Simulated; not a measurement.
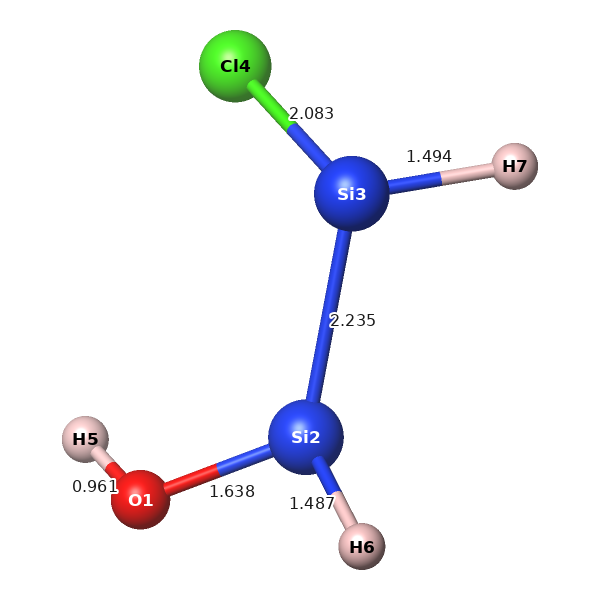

The numbers beside the sticks are distances in Å. Sticks don't show bond order. The computed structure is the end point of a PBE0-D4/def2-TZVP optimisation. No frequency run is at hand to confirm it as a minimum.

Q: Assign a bond order to each marked bond.

A: O1–Si2 single; O1–H5 single; Si2–Si3 double; Si2–H6 single; Si3–Cl4 single; Si3–H7 single.

Q: Write the SMILES.

A: O/[SiH]=[SiH]\Cl

The PBE0-D4/def2-TZVP relaxation behind this (7 atoms in its input) took 56 s of wall time on 2 threads of Arm Neoverse V1. The host was shared, and the program was a development build.
